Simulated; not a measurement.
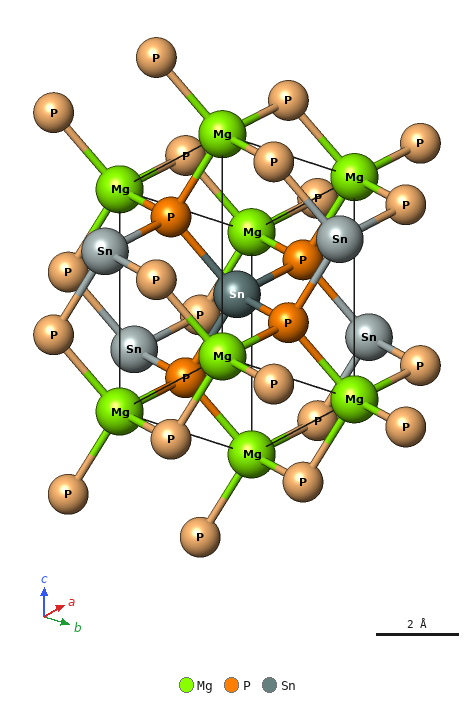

Figure 1. The structure (ball-and-stick view of the cell of the calculation, seen at an oblique angle; neighbours outside the cell are drawn fainter). An atom can appear more than once, as a periodic image. Near neighbours in the periodic cell (some may lie outside the picture): Mg has 4 P at 2.52 Å; P has 2 Mg at 2.52 Å and 2 Sn at 2.53 Å; Sn has 4 P at 2.53 Å.

# Run report: MgSnP₂, Wannier-function calculation

- system: MgSnP₂ (4 atoms in the cell)
- method: maximally localised Wannier functions of r2SCAN bands, plane waves, PAW, no spin polarisation

The structure was built on a prototype by a generator; it need not be a known phase. The geometry comes from this level: r2SCAN. It belongs to a series of runs on one base structure; here: all s p, disentangled.

## The program's output
```
Mg: the file doesn't list 3p, so it is added from the neutral free atom; the dataset's partial waves leave at most 1.8e-2 of an orbital's norm unspanned inside its sphere
scf.n_extra_bands = 16 over 17 filled bands (N_el = 34.0): the run solves 33 bands
Engine: dft, aarch64-unknown-linux-gnu
Pseudopotentials: kind: paw
Pseudopotential: Mg, paw, valence charge 10, recommended cutoff 500 eV (meta_gga), Mg.paw
Pseudopotential: P, paw, valence charge 5, recommended cutoff 500 eV (meta_gga), P.paw
Pseudopotential: Sn, paw, valence charge 14, recommended cutoff 500 eV (meta_gga), Sn.paw
Functional definition: r2SCAN
  parameter k0 = 0.174
  parameter k1 = 0.065
  parameter a1 = 4.9479
  exchange = r2scan_x(k0 = k0, k1 = k1, a1 = a1)
  correlation = r2scan_c
Crystal: 4 atoms, lattice volume = 99.609 Å³
Basis set: ecut = 500 eV, 2541 PW (Γ), exchange–correlation on 120×120×180 points (64 copies of the dense FFT grid, shifted against one another)
Bands: 33, of which v1, the nominal top of the filled ones, is band 17 counted from 1 (16 counted from 0)
Symmetry: 8 space group operations
Space group: P-4m2 (ITA 115), of the structure as read, at distance tolerance 4.6e-5 Å
k-points: 30 of 144 (time reversal used)
Non-local potential: Mg, projectors of the file, l = 0: 3, l = 1: 2, l = 2: 1
Non-local potential: P, projectors of the file, l = 0: 2, l = 1: 2, l = 2: 2
Non-local potential: Sn, projectors of the file, l = 0: 2, l = 1: 2, l = 2: 2, l = 3: 2
PAW form: soft (Blöchl's): semilocal exchange-correlation on the pseudo side does not see the compensation charge
PAW frozen core: Mg, regenerated for the run's functional (the file was generated under x = pbe(κ = 0.804, μ = 0.2195149727645171), c = pbe(β = 0.06672455060314922))
PAW frozen core: P, regenerated for the run's functional (the file was generated under x = pbe(κ = 0.804, μ = 0.2195149727645171), c = pbe(β = 0.06672455060314922))
PAW frozen core: Sn, regenerated for the run's functional (the file was generated under x = pbe(κ = 0.804, μ = 0.2195149727645171), c = pbe(β = 0.06672455060314922))
PAW one-centre angular grid: Mg, 302 points (default); XC on 224 Gauss nodes
PAW one-centre angular grid: P, 302 points (default); XC on 160 Gauss nodes
PAW one-centre angular grid: Sn, 590 points (default); XC on 249 of its mesh's 2787 points in the sphere
Initial density: superposition of atomic densities (neutral atoms: chi_scale 0, normalization atom), corrected by the library's trained network
Initial wavefunctions: pseudopotential atomic-orbital guess
Functional: x = r2scan, c = r2scan; τ floored in thin density (d = 2e-4 eV/Å³)
SCF iter   1: F=—  HF=-9484.913077 eV  |F-HF|=—  |Δ(HF+E_count)|=         —  Δρ=5.23e-3  dr2=1.31e-2  dr2_τ=1.30e-2  ethr=1.77e-3  ⟨swp⟩=5.4  Hψ=3923  notcnv=0  defer=411
preconditioner: auto → Resta (q_TF=auto, 2.281 Å⁻¹)  ε∞=2.3  [insulator: Δε(μ)=0.952 eV  Ē_g=13.132 eV  n_scr=20 (ndim 8)  ℏωp=14.9 eV  f_vac=0.008  ε∞_Penn≈2.3]
SCF iter   2: F=—  HF=-9484.951236 eV  |F-HF|=—  |Δ(HF+E_count)|=   3.82e-2  Δρ=2.48e-3  dr2=4.08e-3  dr2_τ=7.08e-5  ethr=3.85e-5  ⟨swp⟩=3.0  Hψ=1859  notcnv=0  defer=418
SCF iter   3: F=—  HF=-9484.952022 eV  |F-HF|=—  |Δ(HF+E_count)|=   7.86e-4  Δρ=7.10e-4  dr2=4.00e-4  dr2_τ=6.97e-6  ethr=1.20e-5  ⟨swp⟩=2.9  Hψ=1240  notcnv=0  defer=418
SCF iter   4: F=—  HF=-9484.952106 eV  |F-HF|=—  |Δ(HF+E_count)|=   8.41e-5  Δρ=7.23e-5  dr2=5.92e-6  dr2_τ=4.01e-7  ethr=1.18e-6  ⟨swp⟩=2.9  Hψ=980  notcnv=0  defer=417
SCF iter   5: F=—  HF=-9484.952111 eV  |F-HF|=—  |Δ(HF+E_count)|=   5.41e-6  Δρ=2.16e-5  dr2=8.25e-7  dr2_τ=3.30e-8  ethr=1.74e-8  ⟨swp⟩=2.3  Hψ=1255  notcnv=0  defer=393
SCF iter   6: F=-9484.952111 eV  HF=-9484.952111 eV  |F-HF|=3.93e-8  |Δ(HF+E_count)|=   2.52e-7  Δρ=6.27e-6  dr2=8.21e-8  dr2_τ=2.16e-9  ethr=2.94e-10  ⟨swp⟩=11.3  Hψ=7334  notcnv=0
SCF 1 converged in 6 iterations: F = -9484.952111 eV  dr2 = 8.21e-8
  greatest PAW one-centre occupation: 1.000 electrons in one spin orbital (limit 2), on the Mg atom at site 0 (counted from 0), in its partial waves of l = 0
```

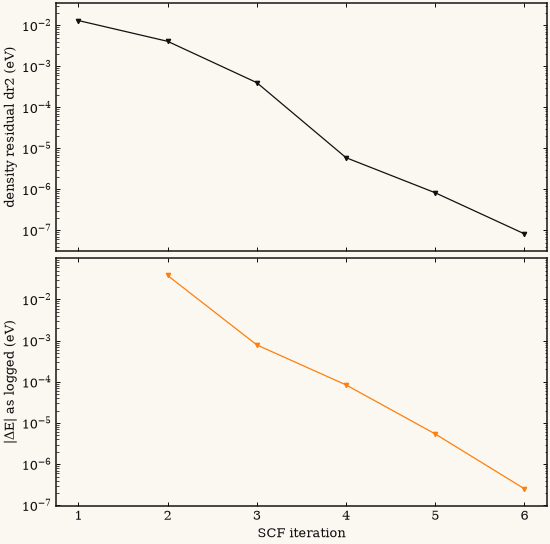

Figure 2. Convergence of the self-consistent field: density residual dr2 and size of the energy change against the SCF iteration. The residual falls at every step.

```
NSCF: frozen V_eff on 93 k-points
NSCF: frozen V_eff on 21 k-points
the Wannier pass solved 21 of the 64 points of its mesh, and has the states at the others by symmetry: states obtained by the crystal's operations at points that were solved too leave a residual of 3.18e-13 eV (read by the count's bands and the next), within 8.33e-6 eV
NSCF: frozen V_eff on 21 k-points
the Wannier pass solved 21 of the 64 points of its mesh, and has the states at the others by symmetry: states obtained by the crystal's operations at points that were solved too leave a residual of 3.14e-13 eV (read by the count's bands and the next), within 8.33e-6 eV
SCF converged after 6 iterations
Free energy (F): -9484.952111 eV
Harris-Foulkes:  -9484.952111 eV  (|F-HF|=3.93e-8)
Internal energy: -9484.952111 eV  (E = F + TS)
E sigma→0 (E₀):  -9484.952111 eV
Fermi energy:    5.525929 eV
--- Per-component energies (eV) ---
  E_band       = -516.781921
  E_kinetic    = 401.336745
  E_local      = -3075.563402  (includes V_loc(G=0)·N_el)
  E_nonlocal   = 131.023378
  E_hartree    = 1356.180503
  E_xc         = -517.136097
  E_vxc        = -271.879355  (∫ρ·V_xc dr)
  E_paw        = -5611.089723  (= ΣΔE_a)
  E_vpaw       = -428.815454  (= ΣTr[D̂ρ^β])
  E_aug_tail   = -0.000001  (compensation charges beyond the density's cutoff)
  E_vtau       = 14.762317  (kinetic-family band-sum trace: ∫τ·v_τ [+ j·A + Jᵃ·Aᵃ] dr)
  E_ewald      = -2170.230941
  E_core_change = 0.527427  (= ΣΔE_core)
  E_smearing   = -0.000000  (= −TS)
  E_closure    = 0.000000  (closes the sum)
  Σ components = -9484.952111   (vs F -9484.952111, Δ=0.00e0)
--- Band table (eV; the first three rows and the last of 30) ---
  k-point 0: bands = ["-72.0081", "-37.1212", "-37.1212", "-37.0908", "-16.4839", "-16.4629", "-16.4629", "-16.4267", "-16.3800", "-6.4175", "-4.1236", "-0.0510", "3.2226", "3.2226", "5.1972", "5.5259", "5.5259", "6.5081", "7.2359", "9.4990", "10.0984", "10.0984", "10.6179", "14.5365", "14.8556", "15.1326", "16.3062", "16.3062", "16.8537", "16.8838", "17.3809", "17.4307", "17.4307"]
  k-point 1: bands = ["-72.0081", "-37.1212", "-37.1212", "-37.0908", "-16.4839", "-16.4629", "-16.4629", "-16.4266", "-16.3800", "-6.2933", "-4.4516", "0.5067", "3.3414", "3.3414", "4.1427", "5.2265", "5.2265", "7.1422", "7.6511", "9.8822", "10.3177", "10.6465", "10.6465", "13.0609", "14.5492", "14.8633", "14.8633", "15.3359", "16.8398", "16.8465", "18.1403", "18.1781", "18.1781"]
  k-point 2: bands = ["-72.0081", "-37.1212", "-37.1212", "-37.0908", "-16.4839", "-16.4629", "-16.4629", "-16.4265", "-16.3800", "-6.1286", "-4.7896", "1.2403", "3.1997", "3.4945", "3.4945", "4.9159", "4.9159", "7.6504", "7.8964", "9.7985", "10.7126", "11.3618", "11.3618", "12.3528", "13.2919", "13.7968", "13.7968", "15.7934", "16.1206", "18.4940", "18.9400", "19.1762", "19.1762"]
  k-point 29: bands = ["-72.0081", "-37.1222", "-37.1222", "-37.0906", "-16.4811", "-16.4811", "-16.4243", "-16.4114", "-16.3953", "-4.0052", "-4.0052", "-2.0435", "1.7787", "2.7671", "2.7671", "2.7802", "3.3217", "9.3278", "9.6790", "9.6790", "11.1238", "11.5750", "11.5750", "12.3985", "12.4988", "15.8563", "17.2509", "17.2509", "18.0559", "18.0592", "19.0823", "19.2547", "19.2547"]
Wannier search: line search 1 of at most 3000: gauge-dependent spread (as the search counts it) 13.3595450 Å², largest recent change 5.7e0 Å² and fall left 3.3e-2 Å² against conv_tol 1.0e-8 Å², 0 stops escaped
```

## File rho_z.tsv
```
# z_ang	rho[e/angstrom^3]
# format = dft-planar-average/11
# lattice	4.084760401	0.000000000	0.000000000
# lattice	0.000000000	4.084760401	0.000000000
# lattice	0.000000000	0.000000000	5.969850922
# sites	4
# site	12	0.000000000	0.000000000	0.000000000
# site	15	0.000000000	2.042380200	1.483604697
# site	50	2.042380200	2.042380200	2.984925461
# site	15	2.042380200	0.000000000	4.486246225
0.000000	8.328418e-1
0.132663	7.377326e-1
0.265327	5.177690e-1
0.397990	3.064604e-1
0.530653	1.894034e-1
0.663317	1.600535e-1
0.795980	1.698296e-1
0.928643	1.851437e-1
1.061307	1.950275e-1
1.193970	1.987238e-1
1.326634	1.998484e-1
1.459297	2.020792e-1
1.591960	2.069943e-1
1.724624	2.145526e-1
1.857287	2.233671e-1
1.989950	2.320513e-1
2.122614	2.434978e-1
2.255277	2.685351e-1
2.387940	3.238843e-1
2.520604	4.229982e-1
2.653267	5.614092e-1
2.785930	7.051952e-1
2.918594	7.990859e-1
3.051257	7.990859e-1
3.183920	7.051952e-1
3.316584	5.614092e-1
3.449247	4.229982e-1
3.581911	3.238843e-1
3.714574	2.685351e-1
3.847237	2.434978e-1
3.979901	2.320513e-1
4.112564	2.233671e-1
4.245227	2.145526e-1
4.377891	2.069943e-1
4.510554	2.020792e-1
4.643217	1.998484e-1
4.775881	1.987238e-1
4.908544	1.950275e-1
5.041207	1.851437e-1
5.173871	1.698296e-1
5.306534	1.600535e-1
5.439198	1.894034e-1
5.571861	3.064604e-1
5.704524	5.177690e-1
5.837188	7.377326e-1
```

## File wannier.spreads.toml
```
omega_i_ang2 = 23.81824323874264
omega_d_ang2 = 0.03747331345823894
omega_od_ang2 = 3.7507207894717234
omega_total_ang2 = 27.606437341672603
least_projectability = 0.6513665454613039
b_vectors_match_mmn = true
n_iter = 35
converged = true
rejected_fitted_steps = 0
dis_converged = true
dis_n_iter = 536
dis_n_moved = 0
dis_level_miss = 0.01238998403627869

[[wannier]]
r = [-0.5303713971121701, 2.042380218889383, 1.0892937297898742]
spread = 1.3614740666274487

[[wannier]]
r = [2.04238022637771, 0.5303713872923583, 4.880557189695821]
spread = 1.3614741077427688

[[wannier]]
r = [2.0423801883275257, -0.5303714131133894, 4.880557165584748]
spread = 1.3614741149467804

[[wannier]]
r = [0.5303713970801229, 2.042380192613385, 1.0892937574939927]
spread = 1.3614741452567944

[[wannier]]
r = [-0.000000005689186732853288, 1.5536478310859458, 1.8196725192142966]
spread = 1.3818008751684632

[[wannier]]
r = [1.5536478333992, 0.000000024402620059674267, 4.150178403182074]
spread = 1.3818008872486978

[[wannier]]
r = [0.00000001468088570939361, 2.531112557405695, 1.819672517154821]
spread = 1.3818008951272844

[[wannier]]
r = [2.531112551757402, -0.000000005914587981945552, 4.150178403868963]
spread = 1.3818009317863158

[[wannier]]
r = [2.0423801960709884, 2.645062857676617, 2.5607372330817824]
spread = 1.9422984709260085

[[wannier]]
r = [1.4396975951140376, 2.0423801699590314, 3.4091137540574032]
spread = 1.9422985118631786

[[wannier]]
r = [2.645062831246084, 2.042380147880358, 3.409113709678709]
spread = 1.9422985130307246

[[wannier]]
r = [2.042380181008516, 1.439697627480098, 2.560737147893797]
spread = 1.9422985362493908

[[wannier]]
r = [0.00000000044070228052729606, 0.957807894157876, -0.8274181905662119]
spread = 2.216035815783198

[[wannier]]
r = [-0.957807891343339, -0.0000000006196078813976221, 0.8274181912595222]
spread = 2.2160358179778266

[[wannier]]
r = [0.9578078885197336, -0.0000000010664062538279314, 0.827418179881526]
spread = 2.2160358180761843

[[wannier]]
r = [-0.000000002649598428111445, -0.9578078896976782, -0.8274181829304879]
spread = 2.2160358338615107

[[curvature_check]]
after_line_search = 16
omega_tilde_before_ang2 = 11.783765224111942
krylov_steps = 85
lowest_ritz_value_ang2 = -4.895363530589528
residual_ang2 = 9.883060867714292e-17
settled = true
first_negative_step = 3
curvature_along_ang2 = -3.833623991537948
angle_rad = 1.0674489855600289
omega_tilde_after_ang2 = 8.912013831349125
outcome = "escaped"

[[curvature_check]]
after_line_search = 35
omega_tilde_before_ang2 = 3.788194102929962
krylov_steps = 34
lowest_ritz_value_ang2 = 0.8211802195209793
residual_ang2 = 3.990165501850945e-9
settled = true
outcome = "no-negative-curvature"
```

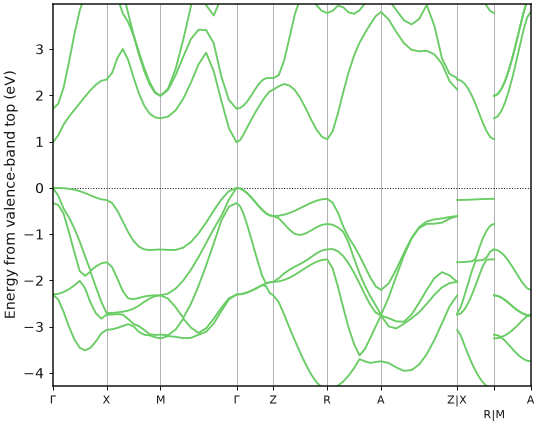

Figure 3. Band structure along Γ–X–M–Γ–Z–R–A–Z|X–R|M–A, with energies from the valence-band top. There is a gap of 0.98 eV on this path, direct, at Γ.

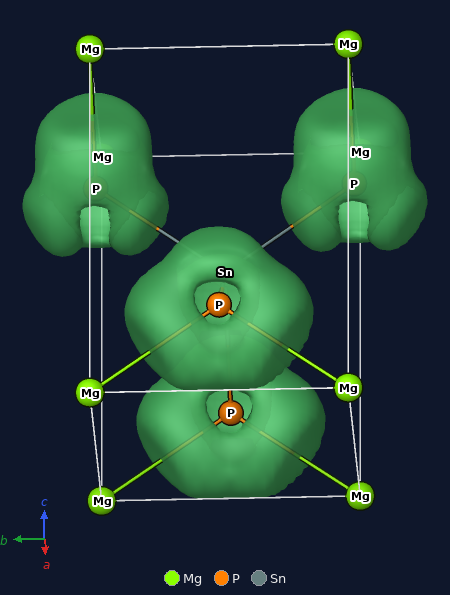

Figure 4. Isosurface of the electron localisation function at 0.75 (green), seen at an oblique angle. Only the valence region is drawn (cores and ρ < 0.01 e/Å³ removed). Sticks mark near contacts. The outline is the cell set on symmetry axes. Profiles from the grid: Mg–P (2.52 Å): the ELF is about 0.90 at the midpoint. Sn–P (2.53 Å): the ELF is about 0.70 at the midpoint. Core electrons are frozen (PAW), so the fields are smoothed inside the atomic spheres.

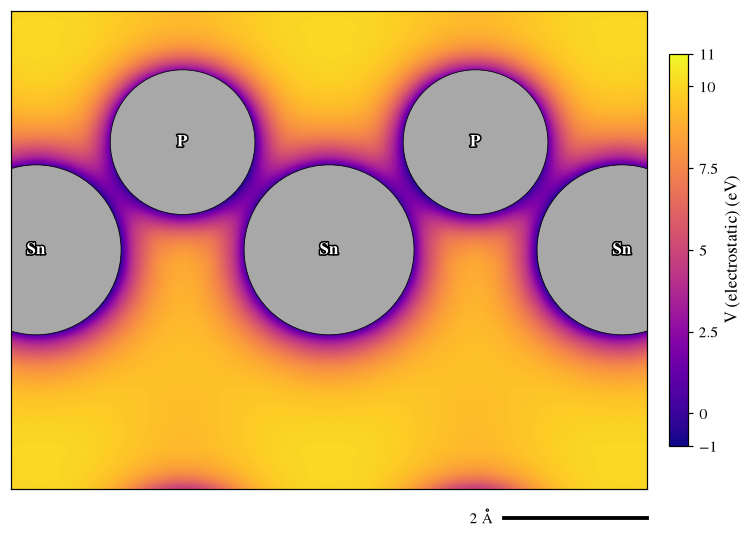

Figure 5. Electrostatic potential (local pseudopotential plus Hartree) felt by an electron on the (100) plane of the conventional cell. Grey discs, where drawn, cover atomic cores. Outside the cores the potential energy rises away from the atoms and is highest about 2.4 Å from the nearest atoms; outside the discs it spans about 11 eV, and its zero is arbitrary.

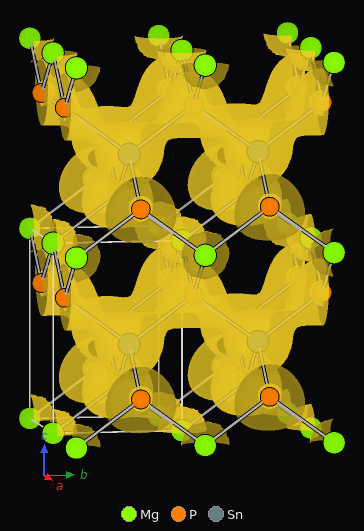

Figure 6. Isosurface of the valence charge density (pseudo) at 0.4 e/Å³ (yellow), seen slightly off an axis. Sticks mark near contacts. The outline is the cell set on symmetry axes. At this value the density is joined into sheets; it holds about 70 % of the electrons treated as valence (semicore included). It is pinched off along the Mg–P (2.52 Å) contacts. On the grid the lowest density along these lines, outside the cores, is 0.25 e/Å³ (Mg–P, 2.52 Å) and 0.49 e/Å³ (Sn–P, 2.53 Å).

The run was set up as follows.

## Input
```yaml
crystal:
  lattice:
    - [4.0847604008, 0.0, 0.0]
    - [0.0, 4.0847604008, 0.0]
    - [0.0, 0.0, 5.9698509217]
  atoms:
    - { symbol: Mg, position: [0.0, 0.0, 0.0] }
    - { symbol: P, position: [0.0, 0.5, 0.2485162052] }
    - { symbol: Sn, position: [0.5, 0.5, 0.5] }
    - { symbol: P, position: [0.5, 0.0, 0.7514837948] }
kpoints:
  mp_grid: { grid: [6, 6, 4] }
  band_path:
    path:
      - [[0.0, 0.0, 0.0], [-4.237042003054e-51, 0.5, -5.023312043922e-68], [0.5, 0.5, 4.01906769654e-34], [0.0, 0.0, 0.0], [-2.763692745312e-52, -5.483110564051e-85, 0.5], [-2.750092705583e-50, 0.5, 0.5], [0.5, 0.5, 0.5], [-2.763692745312e-52, -5.483110564051e-85, 0.5]]
      - [[-4.237042003054e-51, 0.5, -5.023312043922e-68], [-2.750092705583e-50, 0.5, 0.5]]
      - [[0.5, 0.5, 4.01906769654e-34], [0.5, 0.5, 0.5]]
    npoints: 10
hamiltonian:
  xc: r2scan
scf:
  occupations: { method: fixed }
  n_extra_bands: 16
output:
  forces: false
  stress: false
  eigenvalues: true
  wannier:
    kmesh: [4, 4, 4]
    projections:
      - { species: P, l: s, shell: 3 }
      - { species: P, l: p, shell: 3 }
      - { species: Sn, l: s, shell: 5 }
      - { species: Sn, l: p, shell: 5 }
      - { species: Mg, l: s, shell: 3 }
      - { species: Mg, l: p, shell: 3 }
    minimise: true
    write_hr: true
    conv_tol: 1.0e-08
    max_iter: 3000
    disentanglement: { window: [-20.47, 22.51], frozen_window: [-2.47, 8.01] }
  write_density: true
  write_potential: true
  elf: true
  volumetric_format: npy
```

## File wannier.win
```
! dft wannier90 interface
! projections by site (counted from 0) and shell: 1 3S, 3 3S, 1 3P, 3 3P, 2 5S, 2 5P, 0 3S, 0 3P
! states of the run's bands (counted from 1): 1-4, 10-41
num_bands = 36
num_wann  = 16
num_iter  = 2000
conv_tol = 1e-8
conv_window = 5
dis_win_min = -20.47
dis_win_max = 22.51
dis_froz_min = -2.47
dis_froz_max = 8.01
dis_num_iter = 10000
guiding_centres = true
write_hr = true

begin unit_cell_cart
Ang
             4.0847604008                      0.0                      0.0
                      0.0             4.0847604008                      0.0
                      0.0                      0.0             5.9698509217
end unit_cell_cart

begin atoms_frac
Mg                       0.0                      0.0                      0.0
P                        0.0                      0.5             0.2485162052
Sn                       0.5                      0.5                      0.5
P                        0.5                      0.0             0.7514837948
end atoms_frac

mp_grid = 4 4 4
```

Run as:
```bash
dft run input.yaml --threads 4 --pin off --max-ram 3686MiB --backend cpu --events-out ev --progress --plain --runs-dir out
```

## Key numbers

| quantity | value |
| --- | --- |
| outcome | converged |
| space group (tolerance 0.01 Å) | P-4m2 (115) |
| electrons treated | 34 |
| free energy | −9484.9521 eV |
| total spread of the Wannier functions | 27.606 Å² |
| Fermi energy | 5.526 eV |
| gap on the k-point mesh | 0.98 eV |
| hardware | 4 threads of Arm Neoverse V1, 24 GiB of memory available, shared host |
| wall time | 22 s (CPU time 86 s) |
| peak memory | 0.64 GiB |
